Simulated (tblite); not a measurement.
# C7H3F3: geometry relaxation

- system: C7H3F3, SMILES C#CC(C#C)=CC(F)(F)F
- method: GFN2-xTB geometry optimisation, gas phase (tblite 0.8.0)

It belongs to a series of runs on one base structure; here: constitutional isomer.

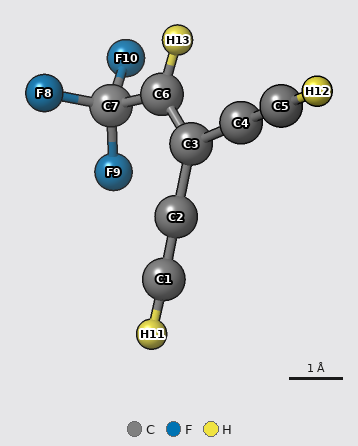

Figure 1. The structure as given in the input (ball-and-stick view, seen at a tilt; atoms are numbered from 1 in the order of the input). Bond lengths as drawn: C–C 1.20 to 1.46 Å, C–F 1.38 to 1.39 Å and C–H 1.06 to 1.10 Å.

## The input
```
{"job": {"kind": "relax", "xc": "GFN2-xTB", "basis": "xTB"}, "charge": 0, "multiplicity": 1}
C      1.408500    -2.105400     0.411500
C      0.936000    -1.016900     0.121000
C      0.420400     0.272300    -0.193200
C      1.329200     1.393700    -0.226700
C      2.093900     2.320400    -0.209600
C     -0.858700     0.495500    -0.476000
C     -1.915600    -0.510500    -0.500200
F     -2.597600    -0.445600     0.712300
F     -1.470600    -1.801700    -0.726100
F     -2.773800    -0.194200    -1.553000
H      1.790800    -3.075500     0.668500
H      2.770200     3.134700    -0.210000
H     -1.137000     1.533700    -0.697500
```

The first line tells a small driver script what to run in tblite; the rest is the geometry in Å.

Hardware: 1 CPU thread, shared host.

Launch command:
```bash
OMP_NUM_THREADS=1 python <driver script> task.json out
```

## What the program printed
```
step      E/eV     max force
  0    -831.10862    1.890
  1    -831.21707    3.927
  2    -831.30713    2.097
  3    -831.37662    0.560
  4    -831.39204    0.856
  5    -831.39564    1.088
  6    -831.40619    0.231
  7    -831.40988    0.247
  8    -831.41390    0.157
  9    -831.41470    0.060
 10    -831.41510    0.065
 11    -831.41554    0.080
 12    -831.41600    0.076
 13    -831.41644    0.073
 14    -831.41684    0.059
 15    -831.41728    0.075
 16    -831.41790    0.094
 17    -831.41879    0.111
 18    -831.41985    0.084
 19    -831.42088    0.088
 20    -831.42183    0.076
 21    -831.42281    0.087
 22    -831.42375    0.081
 23    -831.42453    0.069
 24    -831.42515    0.069
 25    -831.42573    0.065
 26    -831.42623    0.069
 27    -831.42653    0.040
 28    -831.42670    0.039
 29    -831.42684    0.040
 30    -831.42704    0.050
 31    -831.42727    0.053
 32    -831.42746    0.035
 33    -831.42760    0.032
 34    -831.42772    0.029
 35    -831.42785    0.027
 36    -831.42795    0.026
 37    -831.42802    0.032
 38    -831.42809    0.028
 39    -831.42818    0.031
 40    -831.42831    0.049
 41    -831.42851    0.068
 42    -831.42873    0.075
 43    -831.42895    0.045
 44    -831.42917    0.047
 45    -831.42940    0.073
 46    -831.42966    0.062
 47    -831.42993    0.092
 48    -831.43019    0.068
 49    -831.43042    0.058
 50    -831.43063    0.063
 51    -831.43088    0.077
 52    -831.43116    0.058
 53    -831.43159    0.066
 54    -831.43225    0.101
 55    -831.43339    0.177
 56    -831.43443    0.191
 57    -831.43623    0.163
 58    -831.43746    0.151
 59    -831.43868    0.229
 60    -831.43965    0.205
 61    -831.44182    0.180
 62    -831.44299    0.155
 63    -831.44420    0.103
 64    -831.44514    0.103
 65    -831.44622    0.118
 66    -831.44696    0.088
 67    -831.44736    0.052
 68    -831.44770    0.046
 69    -831.44814    0.072
 70    -831.44841    0.067
 71    -831.44872    0.055
 72    -831.44894    0.046
 73    -831.44915    0.036
 74    -831.44932    0.034
 75    -831.44947    0.026
 76    -831.44961    0.032
 77    -831.44976    0.038
 78    -831.44989    0.048
 79    -831.45006    0.037
 80    -831.45024    0.036
 81    -831.45033    0.021
 82    -831.45039    0.012
 83    -831.45042    0.011
 84    -831.45043    0.011
 85    -831.45044    0.013
 86    -831.45046    0.014
 87    -831.45048    0.013
 88    -831.45049    0.015
 89    -831.45050    0.011
 90    -831.45051    0.008
```

## Trajectory as extended XYZ (Å, eV, eV/Å), 8 of the 91 frames kept, from step=0 to step=90
```
13
Properties=species:S:1:pos:R:3:forces:R:3 step=0 energy=-831.10862
C     1.4085   -2.1054    0.4115   -0.5350   1.2460  -0.3010
C     0.9360   -1.0169    0.1210    0.9980  -1.5180   0.5210
C     0.4204    0.2723   -0.1932    1.3240   0.0480   0.1230
C     1.3292    1.3937   -0.2267   -0.1250  -0.6260   0.2090
C     2.0939    2.3204   -0.2096    0.0680   0.0050  -0.0090
C    -0.8587    0.4955   -0.4760    0.1490   1.2750  -0.3350
C    -1.9156   -0.5105   -0.5002   -0.6710  -0.4560  -0.4030
F    -2.5976   -0.4456    0.7123    0.1990  -0.6610  -1.5900
F    -1.4706   -1.8017   -0.7261   -1.0290   1.4890   0.4850
F    -2.7738   -0.1942   -1.5530    0.4400  -0.7610   1.5020
H     1.7908   -3.0755    0.6685   -0.3260   0.8110  -0.2350
H     2.7702    3.1347   -0.2100   -0.2440  -0.2440  -0.0230
H    -1.1370    1.5337   -0.6975   -0.2480  -0.6060   0.0570
13
Properties=species:S:1:pos:R:3:forces:R:3 step=13 energy=-831.41644
C     1.4129   -2.0796    0.4131    0.0170  -0.0140   0.0060
C     0.9700   -1.0015    0.1269   -0.0100   0.0390   0.0080
C     0.4549    0.2770   -0.1947    0.0250   0.0240   0.0040
C     1.3803    1.3555   -0.1934   -0.0460   0.0030  -0.0120
C     2.1168    2.3033   -0.2051    0.0190  -0.0050   0.0060
C    -0.8339    0.5188   -0.4907    0.0070   0.0300  -0.0070
C    -1.9224   -0.4966   -0.5115    0.0030  -0.0310  -0.0150
F    -2.6312   -0.5021    0.6396    0.0020  -0.0120   0.0100
F    -1.5168   -1.7571   -0.7062    0.0030  -0.0420   0.0010
F    -2.8123   -0.2343   -1.4870   -0.0110   0.0290   0.0070
H     1.7784   -3.0329    0.6557    0.0190   0.0150   0.0000
H     2.7656    3.1300   -0.2130   -0.0020  -0.0720   0.0090
H    -1.1666    1.5199   -0.7127   -0.0250   0.0340  -0.0180
13
Properties=species:S:1:pos:R:3:forces:R:3 step=26 energy=-831.42623
C     1.4436   -2.0126    0.4221   -0.0040   0.0170   0.0060
C     0.9475   -0.9534    0.1521    0.0030  -0.0370  -0.0170
C     0.4111    0.3103   -0.1918   -0.0650  -0.0210  -0.0120
C     1.3482    1.3742   -0.1959    0.0150  -0.0010   0.0080
C     2.1724    2.2460   -0.1847   -0.0070  -0.0200   0.0010
C    -0.8763    0.5267   -0.5096   -0.0390   0.0050  -0.0230
C    -1.9469   -0.5117   -0.5183    0.0220   0.0150  -0.0010
F    -2.6161   -0.5614    0.6564    0.0240  -0.0160  -0.0330
F    -1.5244   -1.7599   -0.7597   -0.0020   0.0110   0.0020
F    -2.8723   -0.2366   -1.4568    0.0060  -0.0120   0.0370
H     1.8533   -2.9493    0.6560    0.0080  -0.0130   0.0210
H     2.8842    3.0155   -0.1797    0.0260   0.0430  -0.0020
H    -1.2286    1.5127   -0.7691    0.0140   0.0270   0.0130
13
Properties=species:S:1:pos:R:3:forces:R:3 step=39 energy=-831.42818
C     1.4473   -1.9985    0.4309   -0.0010  -0.0100   0.0070
C     0.9332   -0.9543    0.1379   -0.0040  -0.0060   0.0050
C     0.3972    0.3107   -0.2038    0.0300   0.0070   0.0020
C     1.3453    1.3660   -0.1972    0.0030   0.0180  -0.0100
C     2.1816    2.2265   -0.1798   -0.0010   0.0160  -0.0070
C    -0.8882    0.5370   -0.5204    0.0190   0.0040  -0.0040
C    -1.9479   -0.5099   -0.5241   -0.0110  -0.0040  -0.0030
F    -2.5917   -0.5833    0.6625    0.0020  -0.0250   0.0140
F    -1.5115   -1.7489   -0.7889   -0.0090  -0.0090  -0.0040
F    -2.8966   -0.2400   -1.4381   -0.0140   0.0170  -0.0090
H     1.8668   -2.9270    0.6810   -0.0020  -0.0060   0.0070
H     2.8968    2.9949   -0.1727   -0.0030  -0.0080   0.0050
H    -1.2369    1.5274   -0.7661   -0.0090   0.0070  -0.0030
13
Properties=species:S:1:pos:R:3:forces:R:3 step=51 energy=-831.43088
C     1.4332   -1.9888    0.4650    0.0000  -0.0010  -0.0080
C     0.9333   -0.9528    0.1225    0.0040  -0.0130   0.0390
C     0.4027    0.3106   -0.2305   -0.0120   0.0000   0.0010
C     1.3510    1.3650   -0.2258    0.0410   0.0620   0.0190
C     2.1840    2.2289   -0.1905   -0.0380  -0.0540   0.0120
C    -0.8870    0.5356   -0.5302   -0.0130   0.0060   0.0080
C    -1.9453   -0.5151   -0.5315    0.0040   0.0170  -0.0120
F    -2.5235   -0.6690    0.6811    0.0350  -0.0040  -0.0110
F    -1.5225   -1.7337   -0.8984    0.0080   0.0100   0.0020
F    -2.9416   -0.1906   -1.3739   -0.0220  -0.0020   0.0020
H     1.8465   -2.9082    0.7529    0.0040  -0.0370  -0.0030
H     2.9044    2.9908   -0.1563    0.0030   0.0180  -0.0240
H    -1.2394    1.5279   -0.7632   -0.0120  -0.0020  -0.0240
13
Properties=species:S:1:pos:R:3:forces:R:3 step=64 energy=-831.44514
C     1.3589   -1.9906    0.5598   -0.0460   0.0390   0.0100
C     0.8949   -0.9375    0.2164    0.0590  -0.0410  -0.0170
C     0.4071    0.3241   -0.2036    0.0080   0.0040   0.0380
C     1.3557    1.3789   -0.2043    0.0310  -0.0080  -0.0330
C     2.1812    2.2506   -0.2044   -0.0250  -0.0190  -0.0260
C    -0.8644    0.5382   -0.5815   -0.0330   0.0200   0.0710
C    -1.9089   -0.5257   -0.5635   -0.0440  -0.0220  -0.0270
F    -2.2174   -0.9411    0.6846    0.0590  -0.0210  -0.0710
F    -1.5693   -1.6329   -1.2532   -0.0150   0.0690   0.0750
F    -3.0585   -0.0835   -1.0996    0.0310  -0.0340   0.0000
H     1.7336   -2.9209    0.8705   -0.0140   0.0200  -0.0130
H     2.8899    3.0250   -0.2227   -0.0070  -0.0160   0.0290
H    -1.2071    1.5159   -0.8776   -0.0030   0.0080  -0.0370
13
Properties=species:S:1:pos:R:3:forces:R:3 step=77 energy=-831.44976
C     1.3138   -1.9814    0.6053   -0.0010   0.0010  -0.0110
C     0.8828   -0.9233    0.2377    0.0030   0.0120  -0.0060
C     0.4050    0.3352   -0.2017   -0.0050   0.0170  -0.0110
C     1.3596    1.3828   -0.2215    0.0130  -0.0090   0.0120
C     2.1864    2.2526   -0.2225    0.0040   0.0080   0.0090
C    -0.8660    0.5482   -0.5831   -0.0130   0.0110   0.0070
C    -1.8945   -0.5309   -0.5689    0.0070  -0.0090   0.0080
F    -2.0917   -1.0645    0.6530    0.0130  -0.0010   0.0030
F    -1.5822   -1.5654   -1.3749   -0.0350  -0.0050  -0.0050
F    -3.0898   -0.0767   -0.9759    0.0250  -0.0230  -0.0180
H     1.6777   -2.9138    0.9197   -0.0070  -0.0080   0.0130
H     2.8977    3.0242   -0.2236    0.0050  -0.0050  -0.0090
H    -1.2030    1.5136   -0.9226   -0.0110   0.0090   0.0070
13
Properties=species:S:1:pos:R:3:forces:R:3 step=90 energy=-831.45051
C     1.3041   -1.9732    0.6076    0.0010  -0.0010   0.0000
C     0.8807   -0.9150    0.2313   -0.0010   0.0050   0.0050
C     0.4022    0.3441   -0.2069    0.0000  -0.0010  -0.0010
C     1.3599    1.3889   -0.2208   -0.0020  -0.0010  -0.0060
C     2.1955    2.2503   -0.2199    0.0020   0.0010   0.0000
C    -0.8706    0.5513   -0.5857    0.0000   0.0010   0.0020
C    -1.8899   -0.5371   -0.5713    0.0000   0.0000   0.0020
F    -2.0651   -1.0858    0.6470   -0.0010  -0.0020   0.0020
F    -1.5868   -1.5608   -1.3945    0.0050  -0.0020   0.0000
F    -3.0930   -0.0869   -0.9580   -0.0050  -0.0050  -0.0030
H     1.6619   -2.9037    0.9350   -0.0060   0.0000  -0.0040
H     2.9157    3.0135   -0.2241    0.0020   0.0010   0.0000
H    -1.2192    1.5150   -0.9186    0.0050   0.0040   0.0030
```

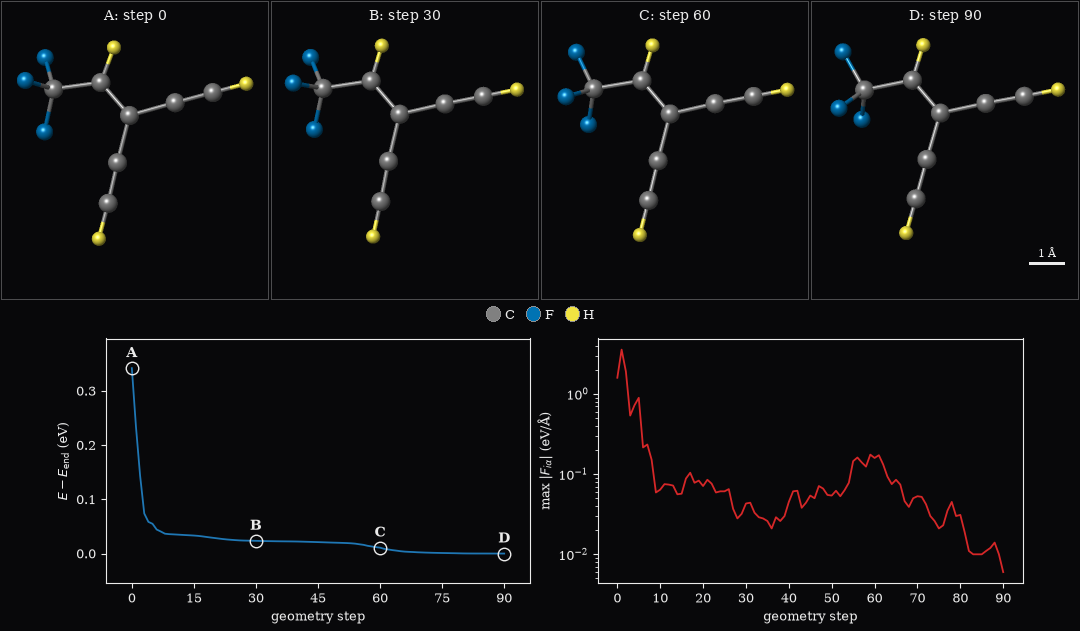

Figure 2. Frames of the relaxation (ball-and-stick view, seen at a tilt) above the curves, on which the letters mark them (steps are counted from 0).

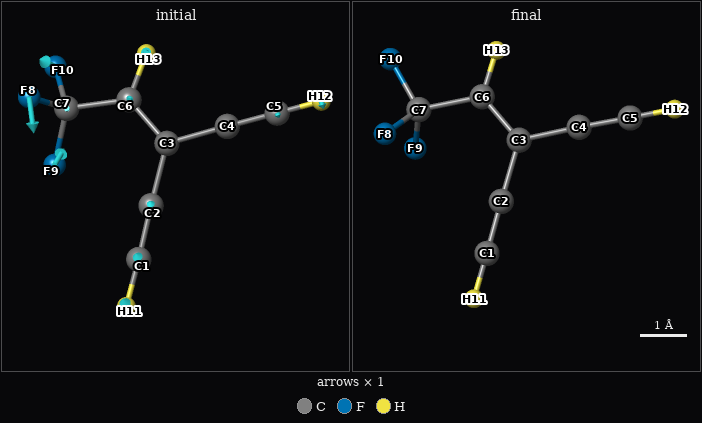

Figure 3. Before (left) and after (right) the relaxation, at one scale (ball-and-stick view, seen at a tilt). The teal arrows give the displacements, at true length. The atom that moves furthest after the best rigid fit is F8 (0.84 Å). Largest moves by element: F 0.84 Å, H 0.34 Å, C 0.26 Å. Distances before and after: C7–F10 1.395 → 1.342 Å, C7–F8 1.393 → 1.348 Å, C7–F9 1.384 → 1.348 Å, C6–C7 1.459 → 1.491 Å. Among the angles that change: C3–C6–H13 116.5° → 122.1°, C6–C7–F8 107.9° → 113.3°, F8–C7–F9 110.1° → 105.8°. Over 90 geometry steps the energy falls by 0.342 eV. The largest force component goes from 1.6 to 0.006 eV/Å. (Atoms are counted from 1 in the order of the input.)

## Summary

| quantity | value |
| --- | --- |
| outcome | converged |
| total energy | −831.4505 eV |
| wall time | 0.88 s |
| peak memory | 0.18 GiB |

Hardware: one thread of Arm Neoverse N1. The machine was shared with other jobs.
